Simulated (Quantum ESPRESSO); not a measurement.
# ZnO (P6_3mc): phonons against volume, part 2 of 8

Wanted: mode Grüneisen parameters of ZnO and a free-energy fit over volumes.

Quantum ESPRESSO 7.5; DFT LDA, scalar-relativistic, plane waves, GBRV ultrasoft pseudopotentials.

So far. Step 2 (Probe on a coarse mesh): The start is under -6.6 GPa at this level and looks like an insulator or semiconductor on this mesh.

### 3. Finding the static equilibrium

The vibrations must be taken about the equilibrium of this functional, not about the starting cell, so the structure is relaxed.

File relax.in:

```
 &control
    calculation='vc-relax',
    prefix='x',
    outdir='./tmp',
    pseudo_dir='./pseudo',
    tprnfor=.true.,
    tstress=.true.,
    forc_conv_thr=2.0d-05,
    etot_conv_thr=1.0d-07,
    nstep=40,
 /
 &system
    ibrav=0,
    nat=4,
    ntyp=2,
    ecutwfc=45.0,
    ecutrho=270.0,
    occupations='fixed',
    nbnd=28,
 /
 &electrons
    conv_thr=1.0d-11,
    mixing_beta=0.7,
    electron_maxstep=100,
 /
 &ions
 /
 &cell
    press_conv_thr=0.1,
 /
ATOMIC_SPECIES
 Zn     65.3800  Zn.upf
 O      15.9990  O.upf
CELL_PARAMETERS angstrom
     3.249308000    0.000000000    0.000000000
    -1.624654000    2.813983273    0.000000000
     0.000000000    0.000000000    5.205709000
ATOMIC_POSITIONS crystal
 Zn     0.333333333   0.666666667   0.500000000
 Zn     0.666666667   0.333333333   0.000000000
 O      0.666666667   0.333333333   0.379010000
 O      0.333333333   0.666666667   0.879010000
K_POINTS automatic
 9 9 6 0 0 0
```

Launch:

```
$ OMP_NUM_THREADS=1 mpirun -n 8 pw.x -nk 8 -in relax.in > relax.out
```

The program printed:

```text
[banner, memory and clock lines left out]
Program PWSCF v.7.5

     Message from routine setup:
     using ibrav=0 with symmetry is DISCOURAGED, use correct ibrav instead

     G-vector sticks info

     bravais-lattice index     =            0
     lattice parameter (alat)  =       6.1403  a.u.
     unit-cell volume          =     321.2099 (a.u.)^3
     number of atoms/cell      =            4
     number of atomic types    =            2
     number of electrons       =        52.00
     number of Kohn-Sham states=           28
     kinetic-energy cutoff     =      45.0000  Ry
     charge density cutoff     =     270.0000  Ry
     scf convergence threshold =      1.0E-11
     mixing beta               =       0.7000
     number of iterations used =            8  plain     mixing
     energy convergence thresh.=      1.0E-07
     force convergence thresh. =      2.0E-05
     press convergence thresh. =      1.0E-01
     Exchange-correlation= SLA  PZ   NOGX NOGC
                           (   1   1   0   0   0   0   0)
     nstep                     =           40

     celldm(1)=   6.140302  celldm(2)=   0.000000  celldm(3)=   0.000000
     celldm(4)=   0.000000  celldm(5)=   0.000000  celldm(6)=   0.000000

     crystal axes: (cart. coord. in units of alat)
               a(1) = (   1.000000   0.000000   0.000000 )
               a(2) = (  -0.500000   0.866025   0.000000 )
               a(3) = (   0.000000   0.000000   1.602098 )

     reciprocal axes: (cart. coord. in units 2 pi/alat)
               b(1) = (  1.000000  0.577350 -0.000000 )
               b(2) = (  0.000000  1.154701  0.000000 )
               b(3) = (  0.000000 -0.000000  0.624182 )

     PseudoPot. # 1 for Zn read from file:
     ./pseudo/Zn.upf
     Pseudo is Ultrasoft, Zval = 20.0
     Using radial grid of  943 points,  6 beta functions with:
                l(1) =   0
                l(2) =   0
                l(3) =   1
                l(4) =   1
                l(5) =   2
                l(6) =   2
     Q(r) pseudized with  8 coefficients,  rinner =    1.100   1.100   1.100
                                                       1.100   1.100

     PseudoPot. # 2 for O  read from file:
     ./pseudo/O.upf
     Pseudo is Ultrasoft + core correction, Zval =  6.0
     Using radial grid of  737 points,  5 beta functions with:
                l(1) =   0
                l(2) =   0
                l(3) =   1
                l(4) =   1
                l(5) =   2
     Q(r) pseudized with  8 coefficients,  rinner =    0.900   0.900   0.900
                                                       0.900   0.900

     atomic species   valence    mass     pseudopotential
     Zn               20.00    65.38000     Zn( 1.00)
     O                 6.00    15.99900     O ( 1.00)

     12 Sym. Ops. (no inversion) found ( 6 have fractional translation)

   Cartesian axes

     site n.     atom                  positions (alat units)
         1        Zn     tau(   1) = (  -0.0000000   0.5773503   0.8010489  )
         2        Zn     tau(   2) = (   0.5000000   0.2886751   0.0000000  )
         3        O      tau(   3) = (   0.5000000   0.2886751   0.6072111  )
         4        O      tau(   4) = (  -0.0000000   0.5773503   1.4082599  )

     number of k points=    48
                       cart. coord. in units 2pi/alat
        k(    1) = (   0.0000000   0.0000000   0.0000000), wk =   0.0041152
        k(    2) = (   0.0000000   0.0000000   0.1040303), wk =   0.0082305
        k(    3) = (   0.0000000   0.0000000   0.2080605), wk =   0.0082305
        k(    4) = (   0.0000000   0.0000000  -0.3120908), wk =   0.0041152
        k(    5) = (   0.0000000   0.1283001   0.0000000), wk =   0.0246914
        k(    6) = (   0.0000000   0.1283001   0.1040303), wk =   0.0493827
        k(    7) = (   0.0000000   0.1283001   0.2080605), wk =   0.0493827
        k(    8) = (   0.0000000   0.1283001  -0.3120908), wk =   0.0246914
        k(    9) = (   0.0000000   0.2566001   0.0000000), wk =   0.0246914
        k(   10) = (   0.0000000   0.2566001   0.1040303), wk =   0.0493827
        k(   11) = (   0.0000000   0.2566001   0.2080605), wk =   0.0493827
        k(   12) = (   0.0000000   0.2566001  -0.3120908), wk =   0.0246914
        k(   13) = (   0.0000000   0.3849002   0.0000000), wk =   0.0246914
        k(   14) = (   0.0000000   0.3849002   0.1040303), wk =   0.0493827
        k(   15) = (   0.0000000   0.3849002   0.2080605), wk =   0.0493827
        k(   16) = (   0.0000000   0.3849002  -0.3120908), wk =   0.0246914
[...]
Dense  grid:    24045 G-vectors     FFT dimensions: (  36,  36,  54)

     Smooth grid:    13093 G-vectors     FFT dimensions: (  27,  27,  48)

     Check: negative core charge=   -0.000003

     Initial potential from superposition of free atoms

     starting charge      51.9998, renormalised to      52.0000
     Starting wfcs are   34 randomized atomic wfcs

     per-process dynamical memory:    30.0 Mb

     Self-consistent Calculation

     iteration #  1     ecut=    45.00 Ry     beta= 0.70
     Davidson diagonalization with overlap
     ethr =  1.00E-02,  avg # of iterations =  2.0

     total energy              =    -986.76983706 Ry
     estimated scf accuracy    <       0.81901577 Ry

     iteration #  2     ecut=    45.00 Ry     beta= 0.70
     Davidson diagonalization with overlap
     ethr =  1.58E-03,  avg # of iterations =  3.6

     total energy              =    -986.91575864 Ry
     estimated scf accuracy    <       1.50848974 Ry

     iteration #  3     ecut=    45.00 Ry     beta= 0.70
     Davidson diagonalization with overlap
     ethr =  1.58E-03,  avg # of iterations =  2.0

     total energy              =    -987.19037064 Ry
     estimated scf accuracy    <       0.00708352 Ry

     iteration #  4     ecut=    45.00 Ry     beta= 0.70
     Davidson diagonalization with overlap
     ethr =  1.36E-05,  avg # of iterations =  4.9

     total energy              =    -987.19329288 Ry
     estimated scf accuracy    <       0.00403556 Ry

     iteration #  5     ecut=    45.00 Ry     beta= 0.70
     Davidson diagonalization with overlap
     ethr =  7.76E-06,  avg # of iterations =  2.0

     total energy              =    -987.19374307 Ry
     estimated scf accuracy    <       0.00040172 Ry

     iteration #  6     ecut=    45.00 Ry     beta= 0.70
     Davidson diagonalization with overlap
     ethr =  7.73E-07,  avg # of iterations =  2.0

     total energy              =    -987.19377090 Ry
     estimated scf accuracy    <       0.00002674 Ry

     iteration #  7     ecut=    45.00 Ry     beta= 0.70
[...]
Cartesian axes

     site n.     atom                  positions (alat units)
         1        Zn     tau(   1) = (  -0.0000000   0.5667193   0.7939180  )
         2        Zn     tau(   2) = (   0.4907933   0.2833596   0.0004705  )
         3        O      tau(   3) = (   0.4907933   0.2833596   0.6009785  )
         4        O      tau(   4) = (  -0.0000000   0.5667193   1.3944260  )

     number of k points=    48
                       cart. coord. in units 2pi/alat
[...]
k(   41) = (   0.2263909   0.5228273   0.0000000), wk =   0.0493827
        k(   42) = (   0.2263909   0.5228273   0.1050269), wk =   0.0987654
        k(   43) = (   0.2263909   0.5228273   0.2100538), wk =   0.0987654
        k(   44) = (   0.2263909   0.5228273  -0.3150807), wk =   0.0493827
        k(   45) = (   0.3395863   0.5881807   0.0000000), wk =   0.0082305
        k(   46) = (   0.3395863   0.5881807   0.1050269), wk =   0.0164609
        k(   47) = (   0.3395863   0.5881807   0.2100538), wk =   0.0164609
        k(   48) = (   0.3395863   0.5881807  -0.3150807), wk =   0.0082305

     Dense  grid:    23031 G-vectors     FFT dimensions: (  32,  32,  54)

     Smooth grid:    12479 G-vectors     FFT dimensions: (  25,  25,  48)

     Check: negative core charge=   -0.000003

     Initial potential from superposition of free atoms

     starting charge      51.9998, renormalised to      52.0000
     Starting wfcs are   34 randomized atomic wfcs

     per-process dynamical memory:    39.8 Mb

     Self-consistent Calculation

[...]
total energy              =    -987.19666993 Ry
[...]
iteration #  8     ecut=    45.00 Ry     beta= 0.70
     Davidson diagonalization with overlap
     ethr =  8.00E-09,  avg # of iterations =  2.0

     total energy              =    -987.19667041 Ry
     estimated scf accuracy    <       0.00000012 Ry

     iteration #  9     ecut=    45.00 Ry     beta= 0.70
     Davidson diagonalization with overlap
     ethr =  2.32E-10,  avg # of iterations =  2.2

     total energy              =    -987.19667045 Ry
     estimated scf accuracy    <          5.7E-09 Ry

     iteration # 10     ecut=    45.00 Ry     beta= 0.70
     Davidson diagonalization with overlap
     ethr =  1.09E-11,  avg # of iterations =  2.0

     total energy              =    -987.19667045 Ry
     estimated scf accuracy    <          4.1E-09 Ry

     iteration # 11     ecut=    45.00 Ry     beta= 0.70
     Davidson diagonalization with overlap
     ethr =  7.88E-12,  avg # of iterations =  2.0

     total energy              =    -987.19667045 Ry
     estimated scf accuracy    <          2.5E-10 Ry

     iteration # 12     ecut=    45.00 Ry     beta= 0.70
     Davidson diagonalization with overlap
     ethr =  4.78E-13,  avg # of iterations =  2.0

     total energy              =    -987.19667045 Ry
     estimated scf accuracy    <          4.0E-12 Ry

     iteration # 13     ecut=    45.00 Ry     beta= 0.70
     Davidson diagonalization with overlap
     ethr =  1.00E-13,  avg # of iterations =  1.0

     total energy              =    -987.19667045 Ry
     estimated scf accuracy    <          2.0E-13 Ry

     iteration # 14     ecut=    45.00 Ry     beta= 0.70
     Davidson diagonalization with overlap
     ethr =  1.00E-13,  avg # of iterations =  1.0

     total energy              =    -987.19667045 Ry
     estimated scf accuracy    <          1.1E-13 Ry

     iteration # 15     ecut=    45.00 Ry     beta= 0.70
     Davidson diagonalization with overlap
     ethr =  1.00E-13,  avg # of iterations =  1.0

     End of self-consistent calculation

[...]
k =-0.0000-0.0000 0.1050 (  1569 PWs)   bands (ev):

[...]
k =-0.0000-0.0000 0.2101 (  1563 PWs)   bands (ev):

[...]
k = 0.0000 0.5228-0.3151 (  1562 PWs)   bands (ev):

[...]
k = 0.1132 0.1961-0.3151 (  1576 PWs)   bands (ev):

[...]
k = 0.1132 0.3268-0.3151 (  1566 PWs)   bands (ev):

[...]
k = 0.1132 0.4575-0.3151 (  1552 PWs)   bands (ev):

[...]
k = 0.1132 0.5882-0.3151 (  1558 PWs)   bands (ev):

[...]
k = 0.2264 0.3921 0.1050 (  1557 PWs)   bands (ev):

[...]
k = 0.2264 0.3921 0.2101 (  1567 PWs)   bands (ev):

[...]
k = 0.2264 0.3921-0.3151 (  1560 PWs)   bands (ev):

[...]
k = 0.2264 0.5228 0.0000 (  1555 PWs)   bands (ev):

  -113.5088-113.5087 -68.1713 -68.1705 -68.1704 -68.1700 -68.1695 -68.1688
[...]
7.4979   7.7195  15.7965  16.6734

          k = 0.2264 0.5228 0.1050 (  1554 PWs)   bands (ev):

  -113.5088-113.5087 -68.1714 -68.1709 -68.1702 -68.1698 -68.1694 -68.1688
[...]
7.4615   7.7571  15.7407  16.6136

          k = 0.2264 0.5228 0.2101 (  1554 PWs)   bands (ev):

  -113.5088-113.5087 -68.1716 -68.1713 -68.1699 -68.1696 -68.1692 -68.1690
[...]
7.3989   7.8918  15.7313  16.3542

          k = 0.2264 0.5228-0.3151 (  1554 PWs)   bands (ev):

  -113.5088-113.5088 -68.1716 -68.1716 -68.1696 -68.1696 -68.1691 -68.1691
[...]
7.7860   7.7860  15.9653  15.9653

          k = 0.3396 0.5882 0.0000 (  1572 PWs)   bands (ev):

  -113.5088-113.5088 -68.1709 -68.1709 -68.1702 -68.1700 -68.1700 -68.1692
    -7.9945  -7.9945   3.0758   3.5094   3.5094   3.8277   4.1740   4.1740
     4.3625   4.5241   4.5307   4.5307   5.2144   5.5234   5.5234   7.1086
     7.1086   7.3072  17.0392  17.0397

          k = 0.3396 0.5882 0.1050 (  1554 PWs)   bands (ev):

  -113.5088-113.5088 -68.1710 -68.1710 -68.1701 -68.1697 -68.1697 -68.1692
    -7.9911  -7.9911   3.1044   3.3903   3.3903   3.7239   4.0683   4.0683
     4.3838   4.5156   4.7124   4.7124   5.3822   5.4707   5.4707   7.1658
     7.2878   7.2878  17.0656  17.0664

          k = 0.3396 0.5882 0.2101 (  1554 PWs)   bands (ev):

  -113.5088-113.5088 -68.1714 -68.1714 -68.1700 -68.1694 -68.1694 -68.1694
    -7.9843  -7.9843   3.1725   3.1725   3.1901   3.5220   3.9923   3.9923
     4.4205   4.4920   4.9448   4.9448   5.3609   5.3609   5.7889   6.7917
     7.6340   7.6340  17.1570  17.2190

          k = 0.3396 0.5882-0.3151 (  1566 PWs)   bands (ev):

  -113.5088-113.5088 -68.1715 -68.1715 -68.1698 -68.1698 -68.1693 -68.1693
    -7.9809  -7.9809   3.0748   3.0748   3.3321   3.3321   3.9724   3.9724
     4.4581   4.4581   5.0630   5.0630   5.2825   5.2825   6.2951   6.2951
     7.8041   7.8041  17.0975  17.0975

     highest occupied, lowest unoccupied level (ev):     9.1770    9.9841

!    total energy              =    -987.19667045 Ry
     estimated scf accuracy    <          3.1E-14 Ry

     The total energy is the sum of the following terms:
     one-electron contribution =    -792.17790344 Ry
     hartree contribution      =     418.11807489 Ry
     xc contribution           =     -97.71299938 Ry
     ewald contribution        =    -515.42384252 Ry

     convergence has been achieved in  15 iterations

     Forces acting on atoms (cartesian axes, Ry/au):

     atom    1 type  1   force =    -0.00000000   -0.00000000   -0.00000140
     atom    2 type  1   force =     0.00000000    0.00000000   -0.00000140
     atom    3 type  2   force =     0.00000000    0.00000000    0.00000140
     atom    4 type  2   force =     0.00000000    0.00000000    0.00000140

     Total force =     0.000003     Total SCF correction =     0.000000

     Computing stress (Cartesian axis) and pressure

          total   stress  (Ry/bohr**3)                   (kbar)     P=        1.35
   0.00000945  -0.00000000   0.00000000            1.39       -0.00        0.00
  -0.00000000   0.00000945   0.00000000           -0.00        1.39        0.00
   0.00000000   0.00000000   0.00000854            0.00        0.00        1.26

     XML data file, charge density, pseudopotentials, collected wavefunctions
```

It took 46 s on 8 MPI ranks of Arm Neoverse V2, shared host.

Relaxation path:

```csv
step,energy less that of the first step (eV),largest force (eV/Å),volume (Å³)
1,0.0000,0.0550,47.60
2,-0.0453,0.0214,45.98
3,-0.0487,0.0096,45.37
4,-0.0488,0.0104,45.42
5,-0.0488,0.0116,45.44
6,-0.0489,0.0114,45.45
7,-0.0489,0.0069,45.45
8,-0.0489,0.0026,45.43
9,-0.0489,0.0003,45.43
10,-0.0489,0.0000,45.43
11,-0.0393,0.0000,45.43
```

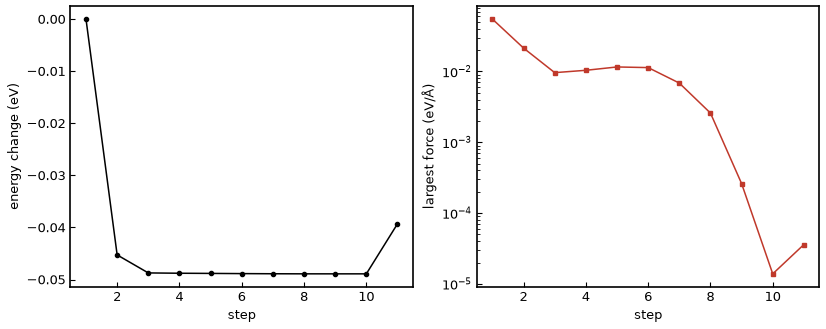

Energy and largest force along the relaxation.

```csv
"conventional cell, symmetrised",before,after,change
a (Å),3.249,3.189,-1.8 %
b (Å),3.249,3.189,-1.8 %
c (Å),5.206,5.156,-0.9 %
volume (Å³/atom),11.90,11.36,-4.6 %
```

This step gave:

```yaml
volume_per_atom: 11.36 Å³
pressure: 0.1347 GPa
gap_on_the_k_mesh: 0.8071 eV
```

After the last step pw.x solved the final cell once more on a basis chosen for it, which moves the energy without moving the atoms.

(Part 2 of 8 ends here.)

[Logs are printed without paths, hosts, clocks, repeated set-up lines and the standing remarks that a program may print on its own settings, such as how far it seeks lower states.]

[Hosts, paths, dates, database ids (printed as entryN), source tags and the programs' standing remarks are cut or masked in the printed files.]

[A step with changed settings may run another functional than the one named; its input shows which.]

[Of the runs on displaced cells, only some may be shown.]
